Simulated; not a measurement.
# In2Se2 monolayer in a perpendicular field

Aim: how the In2Se2 monolayer screens a field along its normal, and what the field does to its bands. A positive field points along +c.

Method: plane-wave DFT, PBE-D3(BJ), built-in PAW.

### Step 1. Starting point

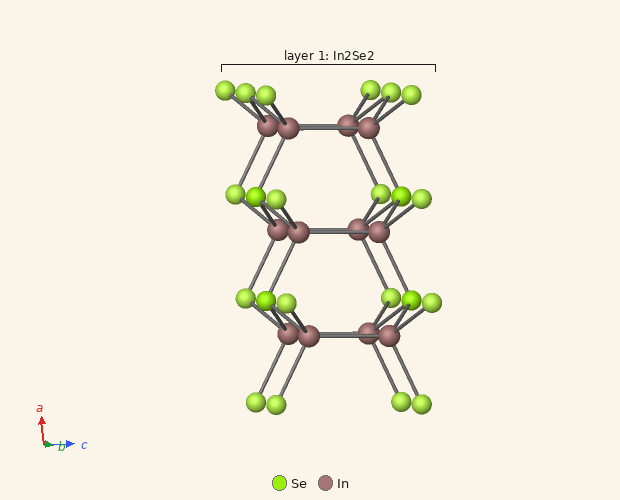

The cell as given, from the side, with the c axis across the page (selenium green, indium brown). 2×1×1 cells are drawn. Some periodic images of atoms are drawn too.

The cell holds 4 atoms: 2 Se and 2 In. Cell: a = 4.134 Å, b = 4.134 Å, c = 41.243 Å, α = 90.0°, β = 90.0°, γ = 120.0°. Vacuum lies along c.

Structure file:

```cif
data_structure
_symmetry_space_group_name_H-M 'P 1'
_symmetry_Int_Tables_number 1
_cell_length_a 4.1340
_cell_length_b 4.1340
_cell_length_c 41.2429
_cell_angle_alpha 90.000
_cell_angle_beta 90.000
_cell_angle_gamma 120.000
_cell_volume 610.41
loop_
_atom_site_label
_atom_site_type_symbol
_atom_site_fract_x
_atom_site_fract_y
_atom_site_fract_z
_atom_site_occupancy
Se1 Se 0.33333 0.66667 0.43765 1
In2 In 0.00000 0.00000 0.46557 1
In3 In 0.00000 0.00000 0.53443 1
Se4 Se 0.33333 0.66667 0.56235 1
```

### Step 2. Relaxation

The starting cell is a guess, so the in-plane lattice and the atoms are relaxed first, with the slab cut off from its images along the normal.

input.yaml

```yaml
crystal:
  lattice:
    - [4.134, 0.0, 0.0]
    - [-2.067, 3.5801490192, 0.0]
    - [0.0, 0.0, 41.2429094638]
  atoms:
    - { symbol: Se, position: [0.3333333333, 0.6666666667, 0.4376509862] }
    - { symbol: In, position: [0.0, 0.0, 0.4655698393] }
    - { symbol: In, position: [0.0, 0.0, 0.5344301607] }
    - { symbol: Se, position: [0.3333333333, 0.6666666667, 0.5623490138] }
  periodic: [true, true, false]
kpoints:
  mp_grid: { grid: [12, 12, 1] }
hamiltonian:
  xc: pbe
  dispersion: d3bj
scf:
  occupations: { method: fermi_dirac, width: 0.05 }
  convergence: { dr2_threshold: 1.0e-09 }
relax:
  f_tol: 0.004
  max_steps: 90
  cell: {}
output:
  write_potential: true
  write_density: true
  volumetric_format: npy
```

Launch:

```console
$ dft run input.yaml --threads 2 --pin off --max-ram 3072MiB --backend cpu --events-out ev --progress --plain --runs-dir out
```

Numbers of over 12 decimals in the logs are rounded to 6 here.

What it wrote:

```text
Warning: relax.cell: scf.convergence.dr2_threshold = 1e-9 eV is looser than the 1.74438096847e-10 eV advised for a relaxation that steers and ends on the stress (1e-10 eV for each atom of the cell: 4, times the square of relax.cell.stress_2d_tol = 0.05 N/m over 15.1 Å (the atoms' height at the walk's start and 5 Å past either face), 3.302e-2 GPa, over a crystal's default 0.05). What an SCF threshold leaves in a stress goes as its square root, and in the free energy as the threshold itself, and one threshold admits the most on a small cell: [figures from the program's tests cut] Set scf.convergence.dr2_threshold to 1.74438096847e-10 eV or tighter. [rest of the remark cut]
Engine: dft, aarch64-unknown-linux-gnu
Pseudopotentials: kind: paw
Pseudopotential: Se, paw, valence charge 16, recommended cutoff 420 eV (normal), Se.paw
Pseudopotential: In, paw, valence charge 13, recommended cutoff 420 eV (normal), In.paw
Functional definition: PBE
  parameter kappa = 0.804
  parameter beta = 0.066725
  exchange = pbe_x(kappa = kappa, mu = beta*pi^2/3)
  correlation = pbe_c(beta = beta)
Crystal: 4 atoms, lattice volume = 610.409 Å³
Basis set: ecut = 420 eV, 11765 PW (Γ), exchange–correlation on 60×60×576 points (8 copies of the dense FFT grid, shifted against one another)
Bands: 35, of which v1, the nominal top of the filled ones, is band 29 counted from 1 (28 counted from 0)
Symmetry: 12 space group operations
Space group: P-6m2 (ITA 187), of the structure as read, at distance tolerance 8.5e-5 Å
k-points: 19 of 144 (time reversal used)
Non-local potential: Se, projectors of the file, l = 0: 2, l = 1: 2, l = 2: 3, l = 3: 1
Non-local potential: In, projectors of the file, l = 0: 2, l = 1: 2, l = 2: 2, l = 3: 2
PAW form: soft (Blöchl's): semilocal exchange-correlation on the pseudo side does not see the compensation charge
PAW one-centre angular grid: Se, 590 points (default); XC on 64 Gauss nodes
PAW one-centre angular grid: In, 590 points (default); XC on 64 Gauss nodes
Initial density: superposition of atomic densities (neutral atoms: chi_scale 0, normalization atom), corrected by the library's trained network
Initial wavefunctions: pseudopotential atomic-orbital guess
Functional: x = pbe(κ = 0.804, μ = 0.219515), c = pbe(β = 0.066725)
SCF iter   1: F=—  HF=-22136.729646 eV  |F-HF|=—  |Δ(HF+E_count)|=         —  Δρ=9.87e-4  dr2=1.17e-2  ethr=1.77e-3  ⟨swp⟩=12.7  Hψ=3900  notcnv=0
preconditioner: auto → Resta (q_TF=auto, 1.843 Å⁻¹)  ε∞=1.4  [insulator: Δε(μ)=0.933 eV  Ē_g=13.822 eV  σ=0.050 eV  W_gap=1.00  n_scr=66 (ndim 8)  ℏωp=9.3 eV  f_vac=0.786  D(μ)=0.00/eV (n_scr^D=0)  ε∞_Penn≈1.4  vacuum switching on, ρ_ref=1.4e-2 e/Å³]
SCF iter   2: F=—  HF=-22136.729578 eV  |F-HF|=—  |Δ(HF+E_count)|=   6.88e-5  Δρ=4.04e-4  dr2=4.48e-3  ethr=2.01e-5  ⟨swp⟩=3.2  Hψ=1494  notcnv=0  defer=19
SCF iter   3: F=—  HF=-22136.729002 eV  |F-HF|=—  |Δ(HF+E_count)|=   5.75e-4  Δρ=2.26e-4  dr2=4.52e-4  ethr=7.72e-6  ⟨swp⟩=3.6  Hψ=1169  notcnv=0  defer=19
SCF iter   4: F=—  HF=-22136.729239 eV  |F-HF|=—  |Δ(HF+E_count)|=   2.37e-4  Δρ=7.80e-5  dr2=4.20e-5  ethr=7.80e-7  ⟨swp⟩=2.9  Hψ=1075  notcnv=0  defer=19
SCF iter   5: F=—  HF=-22136.729287 eV  |F-HF|=—  |Δ(HF+E_count)|=   4.75e-5  Δρ=1.94e-5  dr2=2.38e-6  ethr=7.24e-8  ⟨swp⟩=3.1  Hψ=1175  notcnv=0  defer=19
SCF iter   6: F=—  HF=-22136.729365 eV  |F-HF|=—  |Δ(HF+E_count)|=   7.85e-5  Δρ=4.49e-6  dr2=1.27e-7  ethr=4.11e-9  ⟨swp⟩=3.5  Hψ=1478  notcnv=0  defer=19
SCF iter   7: F=—  HF=-22136.729366 eV  |F-HF|=—  |Δ(HF+E_count)|=   7.74e-8  Δρ=1.15e-6  dr2=7.64e-9  ethr=2.19e-10  ⟨swp⟩=2.8  Hψ=1329  notcnv=0  defer=19
SCF iter   8: F=-22136.729366 eV  HF=-22136.729366 eV  |F-HF|=7.07e-9  |Δ(HF+E_count)|=   3.01e-8  Δρ=3.35e-7  dr2=4.84e-10  ethr=1.72e-12  ⟨swp⟩=11.6  Hψ=4917  notcnv=0
SCF 1 converged in 8 iterations: F = -22136.729366 eV  dr2 = 4.84e-10
  greatest PAW one-centre occupation: 1.000 electrons in one spin orbital (limit 2), on the Se atom at site 3 (counted from 0), in its partial waves of l = 2
relax step   1: F+E_penalty+E_count = -22136.72936561 eV  Δ(F+E_penalty+E_count) = +0.000e0 eV  max|allowed force component| = 6.332e-1 eV/Å  Δτ_max = 0.0000 Å  P = -0.247 N/m  Ω = 610.409 Å³  fix = [c, alpha, beta]  reactions: c +0.000 N/m  (8 SCF iters, accepted)
Crystal: 4 atoms, lattice volume = 587.898 Å³
Basis set: ecut = 420 eV, 11489 PW (Γ), exchange–correlation on 60×60×576 points (8 copies of the dense FFT grid, shifted against one another)
Initial density: handed on by an earlier stage of this run
Initial wavefunctions: those handed on with the density
iter 1 solved again at ethr=2.43e-4 eV; its pass at ethr=3.10e-3 eV (dr2=1.41e-1 eV) is discarded
SCF iter   1: F=—  HF=-22136.698618 eV  |F-HF|=—  |Δ(HF+E_count)|=         —  Δρ=3.29e-3  dr2=1.41e-1  ethr=2.43e-4  ⟨swp⟩=2.3  Hψ=4378  notcnv=0
preconditioner: auto → Resta (q_TF=auto, 1.855 Å⁻¹)  ε∞=1.5  [insulator: Δε(μ)=1.785 eV  Ē_g=13.622 eV  σ=0.050 eV  W_gap=1.00  n_scr=66 (ndim 8)  ℏωp=9.4 eV  f_vac=0.777  D(μ)=0.00/eV (n_scr^D=0)  ε∞_Penn≈1.5  vacuum switching on, ρ_ref=1.3e-2 e/Å³]
SCF iter   2: F=—  HF=-22136.676763 eV  |F-HF|=—  |Δ(HF+E_count)|=   2.19e-2  Δρ=2.14e-3  dr2=8.24e-2  ethr=2.43e-4  ⟨swp⟩=3.9  Hψ=1135  notcnv=0
SCF iter   3: F=—  HF=-22136.663924 eV  |F-HF|=—  |Δ(HF+E_count)|=   1.28e-2  Δρ=1.09e-3  dr2=1.27e-2  ethr=1.42e-4  ⟨swp⟩=3.4  Hψ=1179  notcnv=0  defer=20
SCF iter   4: F=—  HF=-22136.661908 eV  |F-HF|=—  |Δ(HF+E_count)|=   2.02e-3  Δρ=3.41e-4  dr2=1.20e-3  ethr=2.19e-5  ⟨swp⟩=2.6  Hψ=1102  notcnv=0  defer=20
SCF iter   5: F=—  HF=-22136.661851 eV  |F-HF|=—  |Δ(HF+E_count)|=   5.69e-5  Δρ=1.05e-4  dr2=4.68e-5  ethr=2.06e-6  ⟨swp⟩=3.3  Hψ=1092  notcnv=0  defer=20
SCF iter   6: F=—  HF=-22136.661841 eV  |F-HF|=—  |Δ(HF+E_count)|=   9.86e-6  Δρ=1.75e-5  dr2=2.00e-6  ethr=8.07e-8  ⟨swp⟩=2.7  Hψ=1259  notcnv=0  defer=20
SCF iter   7: F=—  HF=-22136.661916 eV  |F-HF|=—  |Δ(HF+E_count)|=   7.49e-5  Δρ=3.91e-6  dr2=8.37e-8  ethr=3.45e-9  ⟨swp⟩=3.1  Hψ=1327  notcnv=0  defer=20
SCF iter   8: F=—  HF=-22136.661916 eV  |F-HF|=—  |Δ(HF+E_count)|=   7.17e-8  Δρ=1.03e-6  dr2=4.74e-9  ethr=1.44e-10  ⟨swp⟩=3.5  Hψ=1425  notcnv=0  defer=20
SCF iter   9: F=-22136.661916 eV  HF=-22136.661916 eV  |F-HF|=1.71e-10  |Δ(HF+E_count)|=   9.79e-9  Δρ=2.47e-7  dr2=3.67e-10  ethr=1.72e-12  ⟨swp⟩=10.6  Hψ=4584  notcnv=0
SCF 2 converged in 9 iterations: F = -22136.661916 eV  dr2 = 3.67e-10
  greatest PAW one-centre occupation: 1.000 electrons in one spin orbital (limit 2), on the Se atom at site 0 (counted from 0), in its partial waves of l = 2
[...]
SCF iter   2: F=—  HF=-22136.801800 eV  |F-HF|=—  |Δ(HF+E_count)|=   1.03e-2  Δρ=1.28e-3  dr2=2.15e-2  ethr=8.67e-5  ⟨swp⟩=3.3  Hψ=1167  notcnv=0
SCF iter   3: F=—  HF=-22136.798196 eV  |F-HF|=—  |Δ(HF+E_count)|=   3.60e-3  Δρ=5.88e-4  dr2=4.47e-3  ethr=3.70e-5  ⟨swp⟩=3.1  Hψ=1151  notcnv=0
SCF iter   4: F=—  HF=-22136.797500 eV  |F-HF|=—  |Δ(HF+E_count)|=   6.96e-4  Δρ=2.59e-4  dr2=8.84e-4  ethr=7.70e-6  ⟨swp⟩=1.8  Hψ=914  notcnv=0
SCF iter   5: F=—  HF=-22136.797376 eV  |F-HF|=—  |Δ(HF+E_count)|=   1.24e-4  Δρ=6.85e-5  dr2=2.69e-5  ethr=1.52e-6  ⟨swp⟩=2.6  Hψ=915  notcnv=0
SCF iter   6: F=—  HF=-22136.797392 eV  |F-HF|=—  |Δ(HF+E_count)|=   1.56e-5  Δρ=1.25e-5  dr2=7.24e-7  ethr=4.64e-8  ⟨swp⟩=2.9  Hψ=1182  notcnv=0
SCF iter   7: F=—  HF=-22136.797463 eV  |F-HF|=—  |Δ(HF+E_count)|=   7.16e-5  Δρ=3.26e-6  dr2=1.09e-7  ethr=1.25e-9  ⟨swp⟩=3.0  Hψ=1469  notcnv=0  defer=2
SCF iter   8: F=—  HF=-22136.797463 eV  |F-HF|=—  |Δ(HF+E_count)|=   2.39e-8  Δρ=7.55e-7  dr2=4.94e-9  ethr=1.88e-10  ⟨swp⟩=3.4  Hψ=1470  notcnv=0  defer=2
SCF iter   9: F=-22136.797463 eV  HF=-22136.797463 eV  |F-HF|=3.35e-10  |Δ(HF+E_count)|=   3.75e-9  Δρ=1.86e-7  dr2=3.62e-10  ethr=1.72e-12  ⟨swp⟩=11.3  Hψ=4758  notcnv=0
SCF 3 converged in 9 iterations: F = -22136.797463 eV  dr2 = 3.62e-10
relax step   3: F+E_penalty+E_count = -22136.79746328 eV  Δ(F+E_penalty+E_count) = -6.810e-2 eV  max|allowed force component| = 7.437e-2 eV/Å  Δτ_max = 0.0850 Å  P = -0.908 N/m  Ω = 597.977 Å³  energy of the carried Pulay correction = +4.510e-4 eV  fix = [c, alpha, beta]  reactions: c +0.000 N/m  (9 SCF iters, accepted)
[...]
relax step   4: F+E_penalty+E_count = -22136.81005482 eV  Δ(F+E_penalty+E_count) = -1.259e-2 eV  max|allowed force component| = 8.339e-2 eV/Å  Δτ_max = 0.0357 Å  P = -0.585 N/m  Ω = 586.006 Å³  energy of the carried Pulay correction = +9.002e-4 eV  fix = [c, alpha, beta]  reactions: c +0.000 N/m  (8 SCF iters, accepted)
[...]
relax step   5: F+E_penalty+E_count = -22136.81333052 eV  Δ(F+E_penalty+E_count) = -3.276e-3 eV  max|allowed force component| = 9.874e-3 eV/Å  Δτ_max = 0.0008 Å  P = -0.026 N/m  Ω = 579.311 Å³  energy of the carried Pulay correction = +1.158e-3 eV  fix = [c, alpha, beta]  reactions: c +0.000 N/m  (7 SCF iters, accepted)
[...]
relax step   6: F+E_penalty+E_count = -22136.81334465 eV  Δ(F+E_penalty+E_count) = -1.413e-5 eV  max|allowed force component| = 3.693e-4 eV/Å  Δτ_max = 0.0004 Å  P = -0.001 N/m  Ω = 579.169 Å³  energy of the carried Pulay correction = +1.164e-3 eV  fix = [c, alpha, beta]  reactions: c +0.000 N/m  (5 SCF iters, accepted)
Basis set: ecut = 420 eV, 11369 PW (Γ), exchange–correlation on 54×54×576 points (8 copies of the dense FFT grid, shifted against one another)
Initial wavefunctions: pseudopotential atomic-orbital guess (no wavefunctions were taken with the density)
iter 1 solved again at ethr=1.87e-7 eV; its pass at ethr=3.10e-3 eV (dr2=1.08e-4 eV) is discarded
SCF iter   1: F=—  HF=-22136.812138 eV  |F-HF|=—  |Δ(HF+E_count)|=         —  Δρ=3.40e-5  dr2=1.20e-6  ethr=1.87e-7  ⟨swp⟩=5.1  Hψ=6418  notcnv=0
preconditioner: auto → Resta (q_TF=auto, 1.859 Å⁻¹)  ε∞=1.5  [insulator: Δε(μ)=1.628 eV  Ē_g=13.820 eV  σ=0.050 eV  W_gap=1.00  n_scr=66 (ndim 8)  ℏωp=9.5 eV  f_vac=0.780  D(μ)=0.00/eV (n_scr^D=0)  ε∞_Penn≈1.5  vacuum switching on, ρ_ref=1.4e-2 e/Å³]
SCF iter   2: F=—  HF=-22136.812223 eV  |F-HF|=—  |Δ(HF+E_count)|=   8.47e-5  Δρ=1.57e-5  dr2=2.57e-7  ethr=2.07e-9  ⟨swp⟩=3.0  Hψ=1510  notcnv=0
SCF iter   3: F=—  HF=-22136.812223 eV  |F-HF|=—  |Δ(HF+E_count)|=   3.04e-7  Δρ=3.71e-6  dr2=2.00e-8  ethr=4.43e-10  ⟨swp⟩=2.8  Hψ=1118  notcnv=0
SCF iter   4: F=—  HF=-22136.812223 eV  |F-HF|=—  |Δ(HF+E_count)|=   2.54e-8  Δρ=8.82e-7  dr2=2.77e-8  ethr=3.44e-11  ⟨swp⟩=3.8  Hψ=1657  notcnv=0
SCF iter   5: F=-22136.812223 eV  HF=-22136.812223 eV  |F-HF|=2.18e-10  |Δ(HF+E_count)|=   4.75e-9  Δρ=2.86e-7  dr2=3.13e-10  ethr=1.72e-12  ⟨swp⟩=14.6  Hψ=5482  notcnv=0
SCF 7 converged in 5 iterations: F = -22136.812223 eV  dr2 = 3.13e-10
relax step   7: F+E_penalty+E_count = -22136.81222283 eV  Δ(F+E_penalty+E_count) = +1.122e-3 eV  max|allowed force component| = 5.870e-4 eV/Å  Δτ_max = 0.0000 Å  P = -0.003 N/m  Ω = 579.169 Å³  fix = [c, alpha, beta]  reactions: c +0.000 N/m  stress off target by 3.14e-3 N/m on what of the cell is left free  SCF on the basis re-selected at this cell (its energy is not comparable with the rows above)  (5 SCF iters)
basis re-selected at this cell: Δ(F+E_penalty+E_count) = +1.122e-3 eV, ΔP = -0.002 N/m vs the last step (what re-selecting the basis moved, of the pressure what is left beyond the Pulay correction that the steps carried, after the strain that the cell walked since its last selection, with what the two solves' SCF thresholds leave and, on support functions, any second-order correction that the steps lacked; it is no measure of the basis error at this ecutwfc). The dense FFT grid was sized anew with the basis: this SCF ran on 27×27×288 points, the steps before it on 30×30×288, so part of this shift can come from that change (see relax.cell in the input reference). [rest of the remark cut]
SCF converged after 5 iterations
Free energy (F): -22136.812223 eV
Harris-Foulkes:  -22136.812223 eV  (|F-HF|=2.18e-10)
Internal energy: -22136.812223 eV  (E = F + TS)
E sigma→0 (E₀):  -22136.812223 eV
Entropy (-TS):   -0.000000 eV (-0.000 meV/atom)
Fermi energy:    -5.097821 eV
--- Per-component energies (eV) ---
  E_band       = -1634.630408
  E_kinetic    = 721.803381
  E_local      = -175180.667754  (includes V_loc(G=0)·N_el)
  E_nonlocal   = -457.048699
  E_hartree    = 86922.232885
  E_xc         = -638.186202
  E_vxc        = -393.746822  (∫ρ·V_xc dr)
  E_paw        = -12132.833161  (= ΣΔE_a)
  E_vpaw       = -169.436226  (= ΣTr[D̂ρ^β])
  E_aug_tail   = -0.001151  (compensation charges beyond the density's cutoff)
  E_ewald      = 78628.774277
  E_disp       = -0.885800  (pairwise vdW)
  E_smearing   = -0.000000  (= −TS)
  E_closure    = 0.000000  (closes the sum)
  Σ components = -22136.812223   (vs F -22136.812223, Δ=0.00e0)
--- Forces (eV/Å), atoms counted from 1 ---
  atom   1  Se     0.00000000    -0.00000000    -0.00058703
  atom   2  In    -0.00000000     0.00000000     0.00014884
  atom   3  In    -0.00000000     0.00000000    -0.00014884
  atom   4  Se     0.00000000    -0.00000000     0.00058703
  max |Σ_I F_I| component: 1.85e-17 eV/Å
--- 2D stress c σ (N/m, compression-positive) ---
       -0.003139       0.000000       0.000000
        0.000000      -0.003139       0.000000
        0.000000       0.000000       0.000000
  P = ½ c Tr σ = -0.0031 N/m
--- Band table (eV; the first three rows and the last of 19) ---
  k-point 0: bands = [... 25 lower, -6.4396, -6.3662, -6.3662, -6.0636, -4.3636, -3.1461, -0.9116, -0.9116, ... 2 higher]
  k-point 1: bands = [... 25 lower, -6.7631, -6.5257, -6.4422, -6.0153, -3.9959, -2.7634, -1.3253, -0.8432, ... 2 higher]
  k-point 2: bands = [... 25 lower, -7.3863, -6.7448, -6.6372, -5.9950, -3.4501, -2.4811, -1.5770, -0.7107, ... 2 higher]
  k-point 18: bands = [... 25 lower, -8.7210, -7.7086, -7.2513, -7.0611, -3.4189, -2.8830, -1.9463, -0.9396, ... 2 higher]
  the weakly bound empty levels are not read free of the cell's end (no_gap_told)
--- Relaxed structure (6 steps of the walk, 5 accepted, 1 SCFs on fresh bases) ---
  F+E_penalty+E_count = -22136.81222283 eV   max|allowed force component| = 5.870e-4 eV/Å   (the final SCF, on the basis selected at the relaxed cell)
  cell:  # Å, volume = 579.1687 Å³
    - [4.026823, 0, 0.0]
    - [-2.013412, 3.487331, 0.0]
    - [0.0, 0.0, 41.2429094638]
  atoms:
    - { symbol: Se, position: [0.333333, 0.666667, 0.434716] }
    - { symbol: In, position: [0, -3.7007434155248937e-17, 0.466121] }
    - { symbol: In, position: [0, -3.7007434155248937e-17, 0.533879] }
    - { symbol: Se, position: [0.333333, 0.666667, 0.565284] }
```

It took 2.4 min on 2 threads of Arm Neoverse V1, shared host; peak memory 0.88 GiB.

Step by step:

```tsv
step	energy less that of the first step (eV)	largest force component (eV/Å)	volume (Å³)
1	0.0000	0.6332	610.41
2	0.0674	1.5239	587.90
3	-0.0681	0.0744	597.98
4	-0.0807	0.0834	586.01
5	-0.0840	0.0099	579.31
6	-0.0840	0.0004	579.17
7*	-0.0829	0.0006	579.17
```

Relaxation steps marked * repeat the geometry before them on a plane-wave basis chosen anew for their cell, so energy and pressure can jump there. Relaxation step 2 was tried and not accepted.

The run keeps the 12 symmetry operations that it works with, so distortions that break them were not tested.

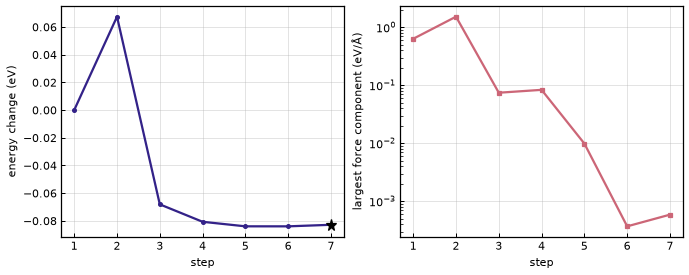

Energy and largest force along the relaxation. Stars mark steps on a basis chosen anew.

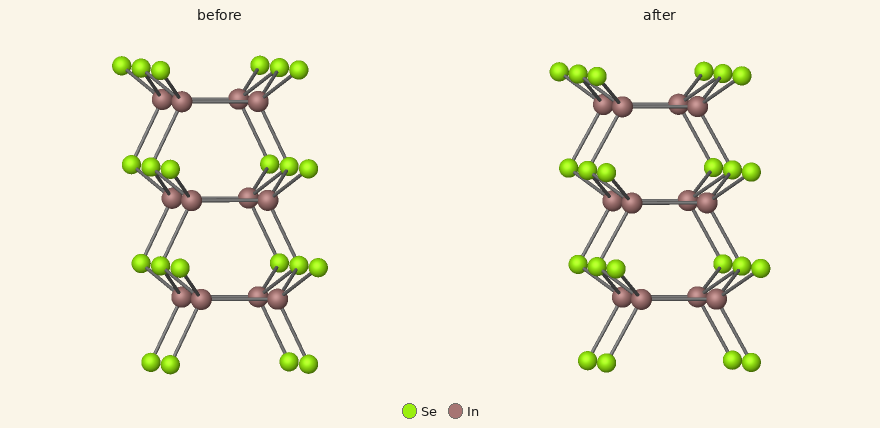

Before and after, at one scale.

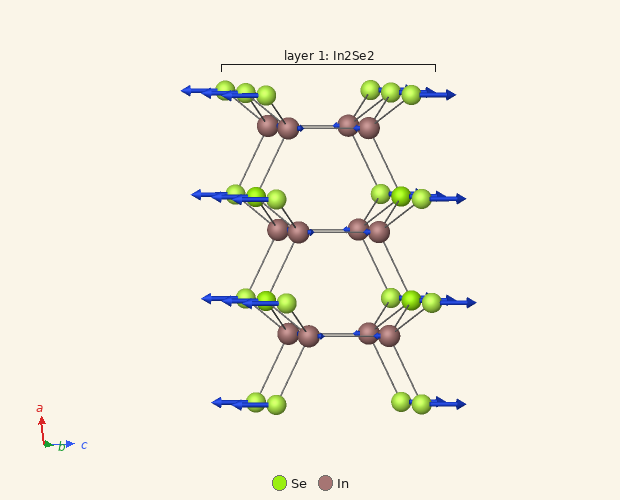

Displacements in the relaxation, exaggerated, measured against the changing cell; the longest in the cell stands for 0.12 Å. 2×1×1 cells are drawn. Some periodic images of atoms are drawn too.

```tsv
cell as run	before	after	change
a (Å)	4.134	4.027	-2.6 %
b (Å)	4.134	4.027	-2.6 %
```

The atoms that moved most (Å, along periodic axes as changes of fractional coordinates times the final cell, across vacuum about the mean position):

```tsv
atom	dx	dy	dz	length
Se1	0.000	0.000	-0.121	0.121
Se4	0.000	0.000	0.121	0.121
In2	0.000	0.000	0.023	0.023
In3	0.000	0.000	-0.023	0.023
```

Final coordinates:

```xyz
4
Lattice="4.0268 0.0000 0.0000 -2.0134 3.4873 0.0000 0.0000 0.0000 41.2429" Properties=species:S:1:pos:R:3
Se    0.0000    2.3249   17.9289
In    0.0000    0.0000   19.2242
In    0.0000    0.0000   22.0187
Se    0.0000    2.3249   23.3140
```

The lattice constant a goes from 4.134 to 4.027 Å.

[end of part 1 of 2]

[Logs are printed without paths, hosts, clocks, repeated set-up lines and the standing remarks that a program may print on its own settings, such as how far it seeks lower states.]

[Hosts, paths, dates, database ids (printed as entryN), source tags and the programs' standing remarks are cut or masked in the printed files.]

[Maps of the electrostatic potential energy from the program leave out the sawtooth potential of an applied field or a dipole correction, so their vacuum need not be flat; planar profiles and work functions include it.]
